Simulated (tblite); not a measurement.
**Geometry relaxation of C4H8F2Si**

System: C4H8F2Si.
Method: GFN2-xTB geometry optimisation, gas phase (tblite 0.8.0).

It belongs to a series of runs on one base structure; here: constitutional isomer.

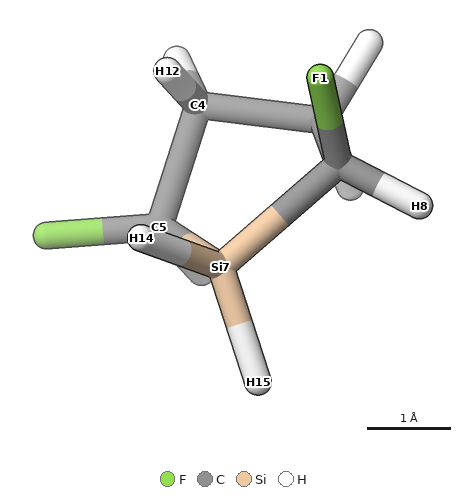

*The input geometry (stick view, seen at a tilt; atoms are numbered from 1 in the order of the input).*

Bond lengths as drawn: C–C 1.51 to 1.54 Å, C–F 1.36 to 1.37 Å, C–H 1.08 to 1.13 Å, C–Si 1.88 to 1.89 Å and H–Si 1.46 Å.

## Input
```
{"job": {"kind": "relax", "xc": "GFN2-xTB", "basis": "xTB"}, "charge": 0, "multiplicity": 1}
F     -0.014700    -1.670100    -1.598600
C     -0.600900    -1.239200    -0.434900
C     -1.053300     0.187600    -0.655200
C      0.192500     1.061500    -0.653400
C      0.609400     0.961700     0.827700
F      1.814500     1.549900     1.062500
Si     0.691300    -0.912300     0.902800
H     -1.411700    -1.874400    -0.062200
H     -1.632800     0.284700    -1.588300
H     -1.671700     0.495700     0.236100
H      0.022300     2.074600    -0.986900
H      0.951000     0.485300    -1.205600
H     -0.218700     1.355300     1.475100
H      2.015700    -1.325000     0.450800
H      0.302700    -1.427300     2.208500
```

The first line tells a small driver script what to run in tblite; the rest is the geometry in Å.

Command:
```bash
OMP_NUM_THREADS=1 python <driver script> task.json out
```

## Log
```
step      E/eV     max force
  0    -647.90188    2.061
  1    -648.05971    1.071
  2    -648.17673    0.684
  3    -648.24949    0.655
  4    -648.30017    0.400
  5    -648.31689    0.333
  6    -648.33055    0.295
  7    -648.34377    0.327
  8    -648.35946    0.353
  9    -648.37518    0.294
 10    -648.39177    0.296
 11    -648.40855    0.341
 12    -648.42566    0.302
 13    -648.43898    0.277
 14    -648.44648    0.222
 15    -648.45371    0.278
 16    -648.46192    0.281
 17    -648.46750    0.186
 18    -648.47085    0.153
 19    -648.47364    0.161
 20    -648.47670    0.240
 21    -648.48006    0.224
 22    -648.48293    0.131
 23    -648.48503    0.126
 24    -648.48699    0.109
 25    -648.48879    0.136
 26    -648.48985    0.084
 27    -648.49035    0.045
 28    -648.49070    0.049
 29    -648.49109    0.060
 30    -648.49142    0.051
 31    -648.49160    0.026
 32    -648.49169    0.025
 33    -648.49178    0.026
 34    -648.49187    0.028
 35    -648.49194    0.018
 36    -648.49200    0.018
 37    -648.49206    0.023
 38    -648.49216    0.038
 39    -648.49229    0.038
 40    -648.49242    0.026
 41    -648.49255    0.030
 42    -648.49269    0.034
 43    -648.49288    0.046
 44    -648.49313    0.050
 45    -648.49341    0.036
 46    -648.49364    0.033
 47    -648.49382    0.033
 48    -648.49397    0.030
 49    -648.49415    0.036
 50    -648.49434    0.032
 51    -648.49451    0.027
 52    -648.49463    0.024
 53    -648.49471    0.021
 54    -648.49479    0.022
 55    -648.49488    0.019
 56    -648.49498    0.022
 57    -648.49507    0.025
 58    -648.49515    0.023
 59    -648.49524    0.023
 60    -648.49531    0.022
 61    -648.49537    0.016
 62    -648.49540    0.014
 63    -648.49542    0.012
 64    -648.49544    0.010
 65    -648.49546    0.010
 66    -648.49547    0.011
 67    -648.49549    0.010
 68    -648.49550    0.009
```

## Trajectory as extended XYZ (Å, eV, eV/Å), 15 of the 69 frames kept, from step=0 to step=68
```
15
Properties=species:S:1:pos:R:3:forces:R:3 step=0 energy=-647.90188
F    -0.0147   -1.6701   -1.5986   -0.2460  -0.7070  -0.1750
C    -0.6009   -1.2392   -0.4349   -0.1510   0.6300   0.7450
C    -1.0533    0.1876   -0.6552   -1.2630   0.7580  -0.0200
C     0.1925    1.0615   -0.6534   -0.0270  -0.6810   0.7250
C     0.6094    0.9617    0.8277   -0.9170   0.0160  -0.4970
F     1.8145    1.5499    1.0625    0.1460   0.5780   0.3820
Si    0.6913   -0.9123    0.9028    1.1540  -1.2910   1.1180
H    -1.4117   -1.8744   -0.0622    0.0570  -0.2770  -0.8450
H    -1.6328    0.2847   -1.5883    0.0800   0.0170   0.3600
H    -1.6717    0.4957    0.2361    0.1090  -0.2870  -1.0400
H     0.0223    2.0746   -0.9869    0.1510   0.1040  -0.2470
H     0.9510    0.4853   -1.2056   -0.0800   0.9500  -0.3880
H    -0.2187    1.3553    1.4751    1.0480   0.3620  -0.2390
H     2.0157   -1.3250    0.4508    0.0080  -0.0630   0.0260
H     0.3027   -1.4273    2.2085   -0.0690  -0.1110   0.0970
15
Properties=species:S:1:pos:R:3:forces:R:3 step=5 energy=-648.31689
F    -0.0596   -1.7261   -1.5636    0.1750  -0.0530   0.0070
C    -0.6019   -1.2120   -0.3905   -0.0390  -0.1760  -0.0390
C    -1.0869    0.2058   -0.6652   -0.0130  -0.0670   0.0360
C     0.1731    1.0551   -0.6352    0.0720   0.0780   0.0210
C     0.6125    0.9313    0.8194    0.0890   0.1460   0.0290
F     1.7918    1.5984    1.0869    0.2120   0.0430  -0.0970
Si    0.7570   -0.9823    0.9746   -0.1510   0.0850  -0.0870
H    -1.4111   -1.9026   -0.1558   -0.1840  -0.0190   0.1060
H    -1.6504    0.2903   -1.5936    0.0970  -0.0930  -0.0590
H    -1.7269    0.4956    0.1703   -0.1770   0.0670  -0.1270
H     0.0380    2.0704   -0.9931   -0.1500   0.2270   0.1920
H     0.9373    0.5922   -1.2593    0.0120   0.0560  -0.2100
H    -0.1262    1.4112    1.4711   -0.0120  -0.0550   0.0670
H     2.0623   -1.3542    0.4454   -0.0010  -0.1330   0.1140
H     0.2866   -1.4649    2.2667    0.0720  -0.1050   0.0480
15
Properties=species:S:1:pos:R:3:forces:R:3 step=10 energy=-648.39177
F    -0.0243   -1.7637   -1.5311   -0.1540   0.0940   0.2320
C    -0.6210   -1.2356   -0.3796    0.1080   0.1500   0.0830
C    -1.0857    0.1977   -0.6733    0.0950  -0.0230  -0.1140
C     0.1676    1.0824   -0.6331   -0.1340   0.0360   0.0190
C     0.6515    0.9488    0.8134    0.0290  -0.2260  -0.0200
F     1.8450    1.6195    1.0533   -0.1720  -0.1920  -0.1460
Si    0.7456   -0.9843    0.9861   -0.0310   0.0810  -0.0190
H    -1.4613   -1.9116   -0.1584    0.2070   0.1690  -0.0240
H    -1.6090    0.2541   -1.6243    0.0990  -0.0270  -0.2250
H    -1.7971    0.5107    0.0968    0.1140  -0.0510   0.0220
H    -0.0158    2.1243   -0.9128   -0.1200  -0.1240   0.0710
H     0.9135    0.6737   -1.3306   -0.1420   0.1530   0.1930
H    -0.0824    1.4135    1.4900    0.1490  -0.0240  -0.0640
H     2.0538   -1.4129    0.4971   -0.0850  -0.0680   0.0560
H     0.3153   -1.5085    2.2845    0.0370   0.0520  -0.0640
15
Properties=species:S:1:pos:R:3:forces:R:3 step=15 energy=-648.45371
F    -0.0104   -1.7843   -1.4615    0.0800  -0.0680  -0.2000
C    -0.6186   -1.2152   -0.3499   -0.0180   0.0210  -0.0590
C    -1.0833    0.1942   -0.7115   -0.0540   0.0700  -0.0070
C     0.1280    1.1154   -0.6193   -0.0240  -0.0030  -0.0070
C     0.6767    0.9267    0.7952   -0.1290   0.0790  -0.0190
F     1.8787    1.5825    0.9719    0.1400  -0.0770  -0.0560
Si    0.7358   -0.9812    0.9995    0.1620  -0.1930   0.1170
H    -1.4641   -1.8741   -0.1449   -0.0420  -0.0250   0.1570
H    -1.5261    0.2061   -1.7100    0.0240   0.0190   0.0510
H    -1.8353    0.5085    0.0172   -0.0330  -0.0350  -0.0800
H    -0.1173    2.1592   -0.8093   -0.0840   0.0440  -0.0390
H     0.8656    0.7966   -1.3567    0.1050   0.0500   0.0220
H    -0.0077    1.4046    1.5032   -0.0580   0.0310   0.1240
H     2.0244   -1.4976    0.5613    0.0250  -0.0210  -0.0810
H     0.3493   -1.5334    2.2930   -0.0950   0.1070   0.0750
15
Properties=species:S:1:pos:R:3:forces:R:3 step=19 energy=-648.47364
F    -0.0059   -1.7945   -1.4676   -0.0900  -0.0080   0.0210
C    -0.6102   -1.2115   -0.3532    0.0290  -0.0720  -0.0010
C    -1.0838    0.1946   -0.7266    0.0650  -0.0830   0.0190
C     0.1122    1.1305   -0.6149    0.0140   0.0190   0.0500
C     0.6682    0.9236    0.7950    0.0750  -0.0220   0.0330
F     1.8996    1.5445    0.9335   -0.0200  -0.0200   0.0330
Si    0.7490   -0.9989    1.0107   -0.0810   0.1030  -0.0940
H    -1.4581   -1.8599   -0.1125    0.0470  -0.0430  -0.0260
H    -1.5009    0.1988   -1.7347   -0.0220   0.0030   0.0340
H    -1.8533    0.5010   -0.0143   -0.0360  -0.0280  -0.0720
H    -0.1645    2.1719   -0.7911    0.0100  -0.0280   0.0080
H     0.8702    0.8437   -1.3490   -0.0200   0.0550   0.0580
H     0.0081    1.4083    1.5282    0.0930  -0.0010  -0.0070
H     2.0298   -1.5290    0.5575   -0.0330   0.0180  -0.0110
H     0.3350   -1.5152    2.3170   -0.0300   0.1070  -0.0440
15
Properties=species:S:1:pos:R:3:forces:R:3 step=24 energy=-648.48699
F    -0.0222   -1.8226   -1.4651    0.0160  -0.0630  -0.0540
C    -0.6046   -1.2233   -0.3535   -0.0560   0.0390  -0.0260
C    -1.0746    0.1793   -0.7400   -0.0560   0.0630  -0.0280
C     0.0951    1.1489   -0.5939   -0.0080  -0.0250  -0.0140
C     0.6861    0.9209    0.7977   -0.0210   0.0270  -0.0150
F     1.9336    1.5102    0.9031    0.0620   0.0490   0.0100
Si    0.7436   -0.9935    1.0016    0.0650  -0.0660   0.0570
H    -1.4476   -1.8666   -0.0929   -0.0440  -0.0470  -0.0180
H    -1.4656    0.1804   -1.7582    0.0580  -0.0230  -0.0490
H    -1.8886    0.4810   -0.0782    0.0270  -0.0370   0.0860
H    -0.2194    2.1824   -0.7469   -0.0130   0.0070   0.0620
H     0.8628    0.9234   -1.3359    0.0070  -0.0450  -0.0240
H     0.0664    1.4127    1.5562    0.0100   0.0310   0.0450
H     2.0133   -1.5610    0.5636   -0.0150   0.0370  -0.0070
H     0.3174   -1.4640    2.3202   -0.0320   0.0550  -0.0260
15
Properties=species:S:1:pos:R:3:forces:R:3 step=29 energy=-648.49109
F    -0.0298   -1.8349   -1.4736   -0.0050   0.0130   0.0270
C    -0.6079   -1.2281   -0.3597    0.0220  -0.0200  -0.0030
C    -1.0757    0.1781   -0.7426    0.0230  -0.0370   0.0120
C     0.0935    1.1488   -0.5893   -0.0020  -0.0010   0.0110
C     0.6900    0.9232    0.8009    0.0160   0.0030   0.0070
F     1.9423    1.5116    0.9017   -0.0220  -0.0070  -0.0300
Si    0.7448   -0.9944    0.9991   -0.0420   0.0250  -0.0350
H    -1.4502   -1.8759   -0.0967    0.0060   0.0350  -0.0250
H    -1.4545    0.1781   -1.7659    0.0020   0.0160   0.0110
H    -1.8872    0.4686   -0.0726    0.0060  -0.0050   0.0030
H    -0.2259    2.1827   -0.7322    0.0070  -0.0120   0.0100
H     0.8616    0.9236   -1.3328   -0.0240   0.0030   0.0010
H     0.0807    1.4192    1.5669    0.0070  -0.0070  -0.0120
H     2.0124   -1.5552    0.5575    0.0320  -0.0020  -0.0040
H     0.3013   -1.4376    2.3175   -0.0270  -0.0050   0.0290
15
Properties=species:S:1:pos:R:3:forces:R:3 step=34 energy=-648.49187
F    -0.0284   -1.8400   -1.4713    0.0160   0.0010  -0.0100
C    -0.6057   -1.2304   -0.3606   -0.0020   0.0040   0.0020
C    -1.0731    0.1747   -0.7433   -0.0060   0.0130  -0.0010
C     0.0901    1.1501   -0.5853    0.0030   0.0030  -0.0030
C     0.6938    0.9223    0.8005    0.0000  -0.0110  -0.0040
F     1.9467    1.5089    0.8887    0.0090  -0.0040  -0.0060
Si    0.7428   -0.9950    0.9990    0.0170  -0.0080   0.0210
H    -1.4528   -1.8711   -0.1009   -0.0060  -0.0130   0.0010
H    -1.4459    0.1781   -1.7685   -0.0140   0.0030   0.0030
H    -1.8885    0.4622   -0.0769   -0.0010  -0.0070   0.0050
H    -0.2339    2.1830   -0.7198   -0.0080   0.0070  -0.0040
H     0.8545    0.9334   -1.3340    0.0080   0.0010  -0.0020
H     0.0906    1.4199    1.5699    0.0070  -0.0010  -0.0020
H     2.0136   -1.5571    0.5603   -0.0140   0.0110   0.0150
H     0.2920   -1.4309    2.3203   -0.0080   0.0020  -0.0160
15
Properties=species:S:1:pos:R:3:forces:R:3 step=39 energy=-648.49229
F    -0.0212   -1.8380   -1.4723   -0.0030   0.0160   0.0070
C    -0.6043   -1.2312   -0.3621   -0.0010   0.0000  -0.0080
C    -1.0738    0.1746   -0.7417    0.0000  -0.0150   0.0000
C     0.0898    1.1500   -0.5855   -0.0110  -0.0010  -0.0070
C     0.6969    0.9204    0.7983   -0.0040   0.0200  -0.0050
F     1.9513    1.5054    0.8806    0.0020  -0.0100   0.0060
Si    0.7417   -0.9954    1.0019   -0.0270   0.0070  -0.0260
H    -1.4526   -1.8734   -0.1065    0.0220  -0.0060  -0.0070
H    -1.4526    0.1818   -1.7649   -0.0020  -0.0070   0.0050
H    -1.8879    0.4561   -0.0706    0.0140   0.0120   0.0030
H    -0.2363    2.1829   -0.7186    0.0070  -0.0050   0.0010
H     0.8549    0.9347   -1.3346   -0.0160   0.0020  -0.0030
H     0.0965    1.4191    1.5686    0.0080   0.0140   0.0100
H     2.0142   -1.5511    0.5673    0.0200  -0.0180   0.0080
H     0.2790   -1.4282    2.3182   -0.0080  -0.0080   0.0170
15
Properties=species:S:1:pos:R:3:forces:R:3 step=44 energy=-648.49313
F    -0.0046   -1.8278   -1.4743    0.0020   0.0020  -0.0410
C    -0.6013   -1.2321   -0.3668    0.0210  -0.0070   0.0000
C    -1.0767    0.1723   -0.7399    0.0000   0.0150   0.0120
C     0.0843    1.1519   -0.5873    0.0140  -0.0010   0.0210
C     0.7014    0.9214    0.7925    0.0030  -0.0260   0.0250
F     1.9639    1.4913    0.8637   -0.0070  -0.0040  -0.0120
Si    0.7341   -0.9953    1.0040    0.0330   0.0010   0.0370
H    -1.4441   -1.8839   -0.1197   -0.0050  -0.0020  -0.0070
H    -1.4658    0.1825   -1.7590    0.0050  -0.0050  -0.0020
H    -1.8831    0.4509   -0.0595   -0.0200   0.0060   0.0110
H    -0.2444    2.1843   -0.7138   -0.0130   0.0040  -0.0090
H     0.8460    0.9433   -1.3410   -0.0050  -0.0110  -0.0110
H     0.1166    1.4267    1.5706   -0.0050   0.0200  -0.0150
H     2.0172   -1.5504    0.5918   -0.0360  -0.0060   0.0140
H     0.2521   -1.4270    2.3168    0.0120   0.0140  -0.0230
15
Properties=species:S:1:pos:R:3:forces:R:3 step=49 energy=-648.49415
F     0.0140   -1.8099   -1.4904   -0.0020   0.0220   0.0060
C    -0.5912   -1.2351   -0.3757   -0.0170   0.0160  -0.0040
C    -1.0801    0.1700   -0.7317   -0.0060   0.0010   0.0010
C     0.0797    1.1518   -0.5855   -0.0110  -0.0020  -0.0160
C     0.7066    0.9205    0.7905   -0.0010   0.0250  -0.0260
F     1.9780    1.4719    0.8411    0.0150   0.0170   0.0050
Si    0.7282   -0.9938    1.0105   -0.0100  -0.0090  -0.0140
H    -1.4296   -1.8972   -0.1401    0.0070  -0.0040  -0.0090
H    -1.4812    0.1845   -1.7467    0.0090   0.0050   0.0160
H    -1.8789    0.4434   -0.0389   -0.0010  -0.0260  -0.0110
H    -0.2546    2.1832   -0.7120    0.0070  -0.0100   0.0110
H     0.8343    0.9447   -1.3474    0.0010  -0.0080   0.0150
H     0.1378    1.4431    1.5688   -0.0010   0.0000  -0.0040
H     2.0150   -1.5515    0.6235    0.0080  -0.0270   0.0010
H     0.2177   -1.4177    2.3122    0.0030   0.0000   0.0270
15
Properties=species:S:1:pos:R:3:forces:R:3 step=53 energy=-648.49471
F     0.0245   -1.7935   -1.4979    0.0200   0.0060   0.0000
C    -0.5877   -1.2343   -0.3795    0.0000  -0.0050  -0.0010
C    -1.0832    0.1693   -0.7267   -0.0030   0.0030  -0.0080
C     0.0758    1.1524   -0.5862    0.0040  -0.0020   0.0120
C     0.7113    0.9226    0.7856    0.0040  -0.0120   0.0140
F     1.9873    1.4658    0.8286   -0.0120   0.0080  -0.0090
Si    0.7240   -0.9935    1.0139    0.0070   0.0020   0.0060
H    -1.4212   -1.9053   -0.1543   -0.0080  -0.0060   0.0050
H    -1.4871    0.1857   -1.7395   -0.0120   0.0070  -0.0150
H    -1.8809    0.4349   -0.0305   -0.0020  -0.0010   0.0050
H    -0.2608    2.1831   -0.7079    0.0110   0.0000  -0.0110
H     0.8274    0.9445   -1.3506   -0.0080   0.0050  -0.0010
H     0.1500    1.4526    1.5644    0.0040  -0.0110   0.0070
H     2.0125   -1.5617    0.6441   -0.0120  -0.0110  -0.0020
H     0.2036   -1.4146    2.3147    0.0070   0.0180  -0.0020
15
Properties=species:S:1:pos:R:3:forces:R:3 step=58 energy=-648.49515
F     0.0390   -1.7802   -1.5023    0.0040  -0.0140   0.0100
C    -0.5847   -1.2348   -0.3834    0.0020   0.0090   0.0000
C    -1.0866    0.1680   -0.7254   -0.0010   0.0040   0.0070
C     0.0717    1.1522   -0.5834   -0.0060   0.0030  -0.0160
C     0.7157    0.9214    0.7845   -0.0120   0.0080  -0.0170
F     1.9923    1.4632    0.8142    0.0050   0.0000   0.0030
Si    0.7215   -0.9935    1.0163    0.0000  -0.0060  -0.0030
H    -1.4154   -1.9124   -0.1643    0.0140   0.0000  -0.0180
H    -1.4933    0.1895   -1.7381    0.0030  -0.0040   0.0210
H    -1.8834    0.4260   -0.0249    0.0020   0.0120  -0.0040
H    -0.2638    2.1831   -0.7053   -0.0050   0.0050   0.0090
H     0.8200    0.9473   -1.3516    0.0050  -0.0100  -0.0040
H     0.1627    1.4549    1.5664   -0.0040  -0.0100   0.0130
H     2.0065   -1.5757    0.6576   -0.0060  -0.0060  -0.0070
H     0.1932   -1.4010    2.3177   -0.0010   0.0080   0.0060
15
Properties=species:S:1:pos:R:3:forces:R:3 step=63 energy=-648.49542
F     0.0489   -1.7738   -1.5028    0.0010   0.0060   0.0020
C    -0.5825   -1.2337   -0.3852    0.0020  -0.0050   0.0020
C    -1.0885    0.1687   -0.7226    0.0030  -0.0060  -0.0010
C     0.0704    1.1521   -0.5849    0.0020   0.0010   0.0050
C     0.7160    0.9217    0.7822    0.0090  -0.0030   0.0040
F     1.9927    1.4639    0.8097    0.0000  -0.0020   0.0050
Si    0.7202   -0.9934    1.0173   -0.0030   0.0030   0.0010
H    -1.4100   -1.9170   -0.1742   -0.0030   0.0010  -0.0010
H    -1.4996    0.1913   -1.7327   -0.0030  -0.0050  -0.0050
H    -1.8828    0.4260   -0.0193    0.0050   0.0040   0.0050
H    -0.2630    2.1838   -0.7061   -0.0040   0.0000  -0.0020
H     0.8173    0.9426   -1.3535   -0.0020   0.0070   0.0000
H     0.1653    1.4526    1.5682   -0.0040  -0.0010  -0.0110
H     2.0019   -1.5840    0.6617    0.0010  -0.0030  -0.0070
H     0.1893   -1.3927    2.3202   -0.0030   0.0040   0.0030
15
Properties=species:S:1:pos:R:3:forces:R:3 step=68 energy=-648.49550
F     0.0529   -1.7702   -1.5029    0.0030   0.0000  -0.0010
C    -0.5816   -1.2341   -0.3853   -0.0030   0.0030   0.0000
C    -1.0885    0.1680   -0.7216    0.0010   0.0050   0.0010
C     0.0702    1.1521   -0.5849    0.0030  -0.0020  -0.0050
C     0.7175    0.9211    0.7814   -0.0060  -0.0010  -0.0030
F     1.9941    1.4630    0.8097   -0.0030  -0.0010   0.0010
Si    0.7196   -0.9936    1.0182    0.0020  -0.0030   0.0010
H    -1.4090   -1.9185   -0.1780   -0.0020  -0.0020   0.0030
H    -1.5020    0.1900   -1.7311    0.0030   0.0000   0.0050
H    -1.8807    0.4264   -0.0161    0.0000  -0.0050   0.0010
H    -0.2647    2.1834   -0.7060    0.0000  -0.0040   0.0040
H     0.8162    0.9437   -1.3544    0.0040   0.0040  -0.0070
H     0.1655    1.4521    1.5661    0.0000   0.0030   0.0030
H     1.9998   -1.5874    0.6610   -0.0050   0.0010   0.0000
H     0.1862   -1.3879    2.3219    0.0010   0.0010  -0.0020
```

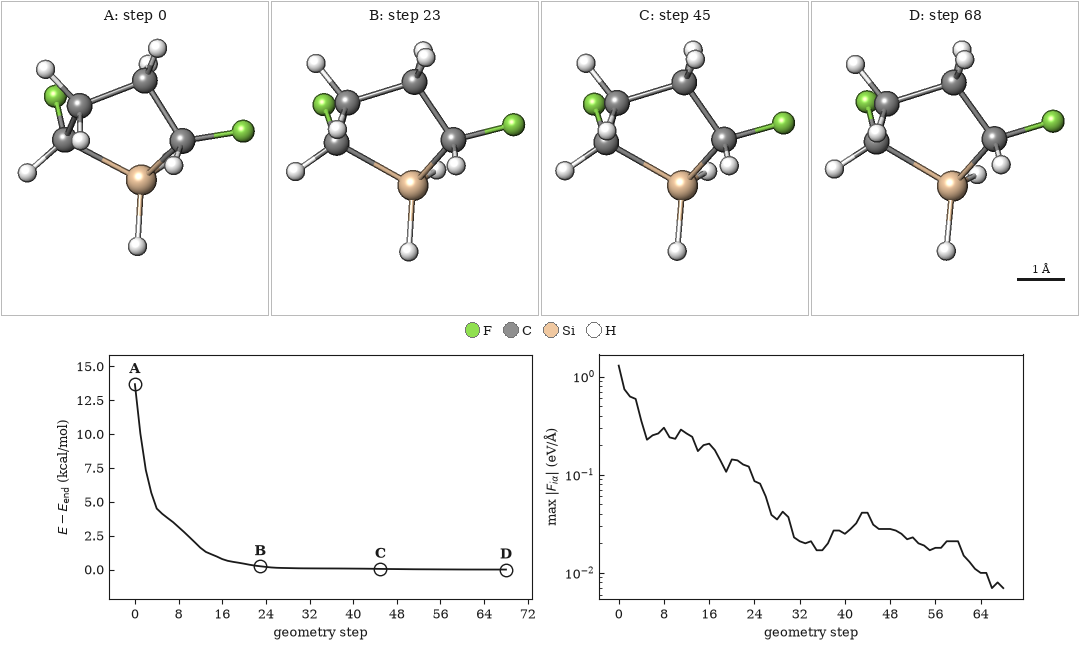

*Frames of the relaxation (ball-and-stick view, seen at an oblique angle) above the curves, on which the letters mark them (steps are counted from 0).*

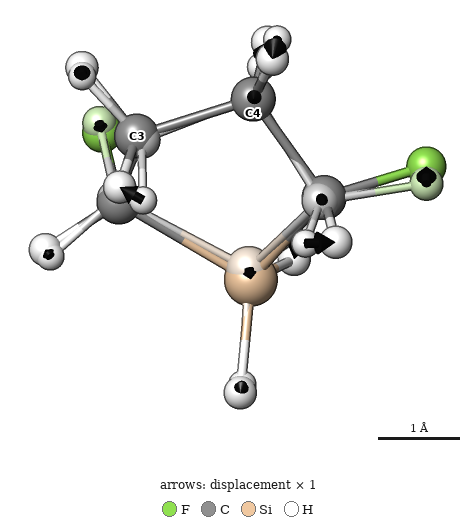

*Start (faint) and end (solid) with the displacements as black arrows, at true length (ball-and-stick view, seen at an oblique angle). The two geometries are laid on each other by the best rigid fit.*

The largest move after the best rigid fit is that of H12, 0.50 Å. By element the largest moves are H 0.50 Å, F 0.32 Å, C 0.17 Å, Si 0.14 Å. Among the contacts that change: C5–Si7 1.877 → 1.929 Å, C2–Si7 1.888 → 1.929 Å, C3–H10 1.128 → 1.092 Å, C5–H13 1.122 → 1.097 Å. Among the angles that change: F1–C2–H8 115.0° → 104.8°, F6–C5–H13 113.7° → 105.0°, C4–C5–Si7 96.6° → 105.1°. Over 68 geometry steps the energy falls by 13.7 kcal/mol. The largest force component goes from 1.3 to 0.007 eV/Å. (Atoms are counted from 1 in the order of the input.)

## Results in brief

```tsv
quantity	value
outcome	converged
total energy	−648.4955 eV
hardware	1 CPU thread, shared host
wall time	0.68 s
peak memory	0.18 GiB
```

Hardware used: one thread of Arm Neoverse N1. The machine was shared with other jobs.
